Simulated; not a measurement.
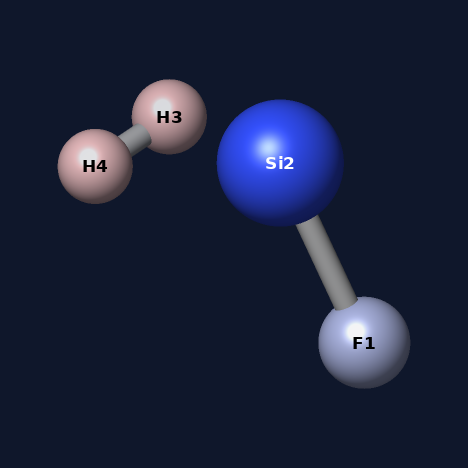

Numbered structure. Charge 0, doublet. The geometry was computed by an optimisation with PBE-D4/def2-SVP. No frequency run is at hand to confirm it as a minimum.

Give the bond lengths.

```json
{"bond": "F1–Si2", "length (Å)": "1.660"}
{"bond": "H3–H4", "length (Å)": "0.801"}
```

Run time: the run behind this (4 atoms in its input) took 17 s of wall time on 2 threads of Arm Neoverse V2. The host was shared, so the time is rough. The program was a development build.
